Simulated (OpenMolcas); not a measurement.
# PH2 (SMILES [PH2]), step by step

We compute a single-point energy (UHF/pcseg-0), then the energy (CASSCF(3,3)/pcseg-0), then the energy (CASPT2(3,3)/pcseg-0), then a single-point energy (SC-NEVPT2(3,3)/pcseg-0), then the energy (MRCI(3,3)/pcseg-0) of PH2. 

The results are computed with OpenMolcas 26.06.

2 further runs of the same task are left out: 1 that didn't finish, 1 set aside as unsound or not needed.

## (1) Starting point

PH2: 3 atoms, total charge 0, spin state doublet. As SMILES, `[PH2]`. The P1–H3 distance was set to 3.560 Å, away from the relaxed value. At this shape a bond of the SMILES string is far longer than usual.

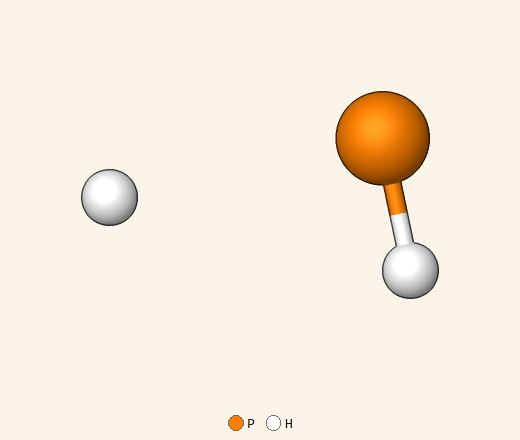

Viewed from a chosen angle; phosphorus orange, hydrogen white.

## (2) The energy at UHF/pcseg-0 (run 1)

The input, struct.xyz:

```xyz
3

P      2.274871     0.339752     1.297975
H      1.863781     1.700612     1.216515
H     -0.640370    -0.742120    -0.434970
```

The input, step1.inp:

```
* H2P Hartree-Fock

&GATEWAY
  BASLIB=$CurrDir
  COORD=struct.xyz
  BASIS=pcseg-0
  GROUP=NoSym

&SEWARD

&SCF
  UHF
  SPIN=2
  SCRAMBLE=0.25
  PRORBITALS=1 1
```

The basis set pcseg-0 is read from a file made from the Basis Set Exchange's data (not shown).

Command:

```sh
export MOLCAS_MEM=1860
pymolcas step1.inp > step1.log
```

The log of the run, cut to the lines that bear on the results:

```text
--- Start Module: gateway ---
[...]
--- Stop Module: gateway /rc=_RC_ALL_IS_WELL_ ---
--- Start Module: seward ---
[...]
      Basis functions           17
--- Stop Module: seward /rc=_RC_ALL_IS_WELL_ ---
[...]
--- Start Module: scf ---
[...]
       Convergence after  17 Iterations
[...]
::    Total SCF energy                               -341.3404065307
[...]
      Total spin, S                                     0.9144677784
[...]
      Total electronic charge=   17.000000
      Total            charge=   -0.000000
[...]
      Dipole Moment (debye):
      Origin of the operator (angstrom)=    2.1733    0.3483    1.2425
                   X= -2.6777E-01               Y=  9.9904E-01               Z= -4.0937E-02           Total=  1.0351E+00
      Quadrupole Moment (debye*angstrom):
[...]
--- Stop Module: scf /rc=_RC_ALL_IS_WELL_ ---
[...]
```

Run time: 5.7 s. Hardware: 1 thread of AMD EPYC, shared host; peak memory 0.37 GiB.

## (3) The energy at CASSCF(3,3)/pcseg-0 (run 2)

struct.xyz is that of step 2.

The input, step2.inp:

```
&GATEWAY
  BASLIB=$CurrDir
  COORD=struct.xyz
  BASIS=pcseg-0
  GROUP=NoSym

&SEWARD

&RASSCF
  FILEORB=$CurrDir/step1.UnaOrb
  SPIN=2
  NACTEL=3 0 0
  INACTIVE=7
  RAS2=3
  ORBLISTING=Nothing
```

The basis set pcseg-0 is read from a file made from the Basis Set Exchange's data (not shown).

Command:

```sh
export MOLCAS_MEM=1860
pymolcas step2.inp > step2.log
```

The log of the run, cut to the lines that bear on the results:

```text
--- Start Module: gateway ---
[...]
--- Stop Module: gateway /rc=_RC_ALL_IS_WELL_ ---
--- Start Module: seward ---
[...]
      Basis functions           17
--- Stop Module: seward /rc=_RC_ALL_IS_WELL_ ---
[...]
--- Start Module: rasscf ---
[...]
      Number of active orbitals                  3
[...]
      Spin quantum number                      0.5
[...]
      Active orbitals                            3
[...]
      Number of CSFs                             8
[...]
      Number of root(s) required                 1
[...]
      Convergence after  7 iterations
[...]
      printout of CI-coefficients larger than  0.05 for root  1
      energy=    -341.338524
      conf/sym  111     Coeff  Weight
             1  2u0  -0.68025 0.46274
             4  udu  -0.41180 0.16958
             6  uud  -0.23775 0.05653
             8  0u2  -0.55781 0.31115
      Natural orbitals and occupation numbers for root  1
      sym 1:   1.151582   1.000000   0.848418
      ************************************************************************************************************************
      *                                                    Final results                                                     *
[...]
::    RASSCF root number  1 Total energy:   -341.33852418
[...]
      Total electronic charge=   17.000000
      Total            charge=   -0.000000
[...]
      Dipole Moment (debye):
      Origin of the operator (angstrom)=    2.1733    0.3483    1.2425
                   X= -2.3821E-01               Y=  9.6777E-01               Z= -2.7912E-02           Total=  9.9705E-01
      Quadrupole Moment (debye*angstrom):
[...]
--- Stop Module: rasscf /rc=_RC_ALL_IS_WELL_ ---
[...]
```

It took 5.1 s on 1 thread of AMD EPYC, shared host; peak memory 0.37 GiB.

## (4) A single-point energy at CASPT2(3,3)/pcseg-0 (run 3)

struct.xyz is that of step 3.

The input, step3.input:

```
* H2P CASPT2

&GATEWAY
  BASLIB = $CurrDir
  COORD = struct.xyz
  BASIS = pcseg-0
  GROUP = NoSym

&SEWARD

&RASSCF
  FILEORB = $CurrDir/step2.RasOrb
  SPIN = 2
  NACTEL = 3 0 0
  INACTIVE = 7
  RAS2 = 3
  ORBLISTING = Nothing

&CASPT2
  IMAGINARY = 0.1
  FROZEN = 5
```

The basis set pcseg-0 is read from a file made from the Basis Set Exchange's data (not shown).

Command:

```sh
export MOLCAS_MEM=1860
pymolcas step3.input > step3.log
```

The log of the run, cut to the lines that bear on the results:

```text
--- Start Module: gateway ---
[...]
--- Stop Module: gateway /rc=_RC_ALL_IS_WELL_ ---
[...]
      Basis functions           17
[...]
--- Start Module: rasscf ---
[...]
      Number of active orbitals                  3
[...]
      Spin quantum number                      0.5
[...]
      Active orbitals                            3
[...]
      Number of CSFs                             8
[...]
      Number of root(s) required                 1
[...]
      Convergence after  4 iterations
[...]
      printout of CI-coefficients larger than  0.05 for root  1
      energy=    -341.338524
      conf/sym  111     Coeff  Weight
             1  2u0  -0.68025 0.46274
             4  udu  -0.41180 0.16958
             6  uud  -0.23775 0.05653
             8  0u2  -0.55781 0.31115
      Natural orbitals and occupation numbers for root  1
      sym 1:   1.151583   1.000000   0.848417
      ************************************************************************************************************************
      *                                                    Final results                                                     *
[...]
::    RASSCF root number  1 Total energy:   -341.33852418
[...]
      Total electronic charge=   17.000000
      Total            charge=   -0.000000
[...]
      Dipole Moment (debye):
      Origin of the operator (angstrom)=    2.1733    0.3483    1.2425
                   X= -2.3824E-01               Y=  9.6783E-01               Z= -2.7921E-02           Total=  9.9712E-01
      Quadrupole Moment (debye*angstrom):
[...]
--- Stop Module: rasscf /rc=_RC_ALL_IS_WELL_ ---
[...]
--- Start Module: caspt2 ---
[...]
 ###    WARNING: User changed nr of frozen orbitals.                         ###
 ###############################################################################
[...]
      E2 (Variational):          -0.0331130385
      Total energy:            -341.3716372154
[...]
      Reference weight:           0.98405
[...]
::    CASPT2 Root  1     Total energy:   -341.37163722
[...]
--- Stop Module: caspt2 /rc=_RC_ALL_IS_WELL_ ---
[...]
```

Run time: 5.4 s. Hardware: 1 thread of AMD EPYC, shared host; peak memory 0.37 GiB.

## (5) The energy at SC-NEVPT2(3,3)/pcseg-0 (run 4)

struct.xyz is that of step 4.

The input, step4.inp:

```
* H2P NEVPT2

&GATEWAY
 BASLIB
 $CurrDir
 COORD
 struct.xyz
 BASIS
 pcseg-0
 GROUP
 NoSym

&SEWARD

&RASSCF
 FILEORB
 $CurrDir/step2.RasOrb
 SPIN
 2
 NACTEL
 3 0 0
 INACTIVE
 7
 RAS2
 3
 ORBLISTING
 Nothing

&CASPT2
 SC-NEVPT2
 FROZEN
 5
```

The basis set pcseg-0 is read from a file made from the Basis Set Exchange's data (not shown).

Command:

```sh
export MOLCAS_MEM=1860
pymolcas step4.inp > step4.log
```

The log of the run, cut to the lines that bear on the results:

```text
--- Start Module: gateway ---
[...]
--- Stop Module: gateway /rc=_RC_ALL_IS_WELL_ ---
[...]
      Basis functions           17
[...]
--- Start Module: rasscf ---
[...]
      Number of active orbitals                  3
[...]
      Spin quantum number                      0.5
[...]
      Active orbitals                            3
[...]
      Number of CSFs                             8
[...]
      Number of root(s) required                 1
[...]
      Convergence after  4 iterations
[...]
      printout of CI-coefficients larger than  0.05 for root  1
      energy=    -341.338524
      conf/sym  111     Coeff  Weight
             1  2u0  -0.68025 0.46274
             4  udu  -0.41180 0.16958
             6  uud  -0.23775 0.05653
             8  0u2  -0.55781 0.31115
      Natural orbitals and occupation numbers for root  1
      sym 1:   1.151583   1.000000   0.848417
      ************************************************************************************************************************
      *                                                    Final results                                                     *
[...]
::    RASSCF root number  1 Total energy:   -341.33852418
[...]
      Total electronic charge=   17.000000
      Total            charge=   -0.000000
[...]
      Dipole Moment (debye):
      Origin of the operator (angstrom)=    2.1733    0.3483    1.2425
                   X= -2.3824E-01               Y=  9.6783E-01               Z= -2.7921E-02           Total=  9.9712E-01
      Quadrupole Moment (debye*angstrom):
[...]
--- Stop Module: rasscf /rc=_RC_ALL_IS_WELL_ ---
[...]
--- Start Module: caspt2 ---
[...]
 ###    WARNING: User changed nr of frozen orbitals.                         ###
 ###############################################################################
[...]
      E2 (Variational):          -0.0329657689
[...]
      E2 (Variational):          -0.0329598990
      Total energy:            -341.3714840758
[...]
      Reference weight:           0.98380
[...]
::    SC-NEVPT2 Root  1     Total energy:   -341.37148408
[...]
--- Stop Module: caspt2 /rc=_RC_ALL_IS_WELL_ ---
[...]
```

It took 5.4 s on 1 thread of AMD EPYC, shared host; peak memory 0.37 GiB.

## (6) The energy at MRCI(3,3)/pcseg-0 (run 5)

struct.xyz is that of step 5.

The input, step5.input:

```
* H2P MRCI
>>> EXPORT MOLCAS_PRINT=2

&GATEWAY
 BasLib = $CurrDir
 Coord = struct.xyz
 Basis = pcseg-0
 Group = NoSym

&SEWARD

&RASSCF
 FileOrb = $CurrDir/step2.RasOrb
 Spin = 2
 Nactel = 3 0 0
 Inactive = 7
 Ras2 = 3
 OrbListing = Nothing

&MOTRA
 LumOrb
 Frozen = 5

&GUGA
 Electrons = 7
 Spin = 2
 Inactive = 2
 Active = 3
 CIAll = 1

&MRCI
 SDCI
```

The basis set pcseg-0 is read from a file made from the Basis Set Exchange's data (not shown).

Command:

```sh
export MOLCAS_MEM=1860
pymolcas step5.input > step5.log
```

The log of the run, cut to the lines that bear on the results:

```text
--- Start Module: gateway ---
[...]
--- Stop Module: gateway /rc=_RC_ALL_IS_WELL_ ---
[...]
      Basis functions           17
[...]
      Number of active orbitals                  3
[...]
      Spin quantum number                      0.5
[...]
      Active orbitals                            3
[...]
      Number of CSFs                             8
[...]
      Number of root(s) required                 1
[...]
      Convergence after  4 iterations
[...]
      printout of CI-coefficients larger than  0.05 for root  1
      energy=    -341.338524
      conf/sym  111     Coeff  Weight
             1  2u0  -0.68025 0.46274
             4  udu  -0.41180 0.16958
             6  uud  -0.23775 0.05653
             8  0u2  -0.55781 0.31115
      Natural orbitals and occupation numbers for root  1
      sym 1:   1.151583   1.000000   0.848417
      ************************************************************************************************************************
      *                                                    Final results                                                     *
[...]
::    RASSCF root number  1 Total energy:   -341.33852418
[...]
      Dipole Moment (debye):
      Origin of the operator (angstrom)=    2.1733    0.3483    1.2425
                   X= -2.3824E-01               Y=  9.6783E-01               Z= -2.7921E-02           Total=  9.9712E-01
      Quadrupole Moment (debye*angstrom):
[...]
      *** WARNING: Default frozen orbitals is overwritten by user input.
      *** Default values:   5
[...]
--- Start Module: guga ---
[...]
--- Stop Module: guga /rc=_RC_ALL_IS_WELL_ ---
--- Start Module: mrci ---
[...]
       (But an ACPF correction will be computed)
       USE THE DEFAULT ACPF G-VALUE GFAC=  0.28571428571428570
[...]
                      CI ENERGY:  -341.38217346
[...]
                ACPF CORRECTION:    -0.00095484
[...]
      Total electronic charge=   17.000000
      Total            charge=   -0.000000
[...]
     ACPF CORRECTION:     -0.00095484
[...]
  CI State   1     Total energy:   -341.38217346     QDav:     -0.00134858     QACPF:     -0.00095484
[...]
--- Stop Module: mrci /rc=_RC_ALL_IS_WELL_ ---
[...]
```

Wall time 6.3 s (1 thread of AMD EPYC, shared host); peak memory 0.37 GiB.

## (7) What came out

```
                                                     quantity          value
                             run 1, UHF/pcseg-0: total energy  -341.34041 Eh
                            run 1, UHF/pcseg-0: dipole moment         1.04 D
       run 1, UHF/pcseg-0: HOMO energy (highest over α and β)      -10.58 eV
        run 1, UHF/pcseg-0: LUMO energy (lowest over α and β)        1.54 eV
                                     run 1, UHF/pcseg-0: ⟨S²⟩          1.751
                     run 2, CASSCF(3,3)/pcseg-0: total energy  -341.33852 Eh
   run 2, CASSCF(3,3)/pcseg-0: dipole moment (CASSCF density)         1.00 D
                     run 3, CASPT2(3,3)/pcseg-0: total energy  -341.37164 Eh
   run 3, CASPT2(3,3)/pcseg-0: dipole moment (CASSCF density)         1.00 D
                  run 4, SC-NEVPT2(3,3)/pcseg-0: total energy  -341.37148 Eh
run 4, SC-NEVPT2(3,3)/pcseg-0: dipole moment (CASSCF density)         1.00 D
                       run 5, MRCI(3,3)/pcseg-0: total energy  -341.38217 Eh
     run 5, MRCI(3,3)/pcseg-0: dipole moment (CASSCF density)         1.00 D
```

**Reading.** ⟨S²⟩ (run 1, UHF/pcseg-0) is 1.75 where a pure doublet has 0.75: the reference is spin-contaminated.
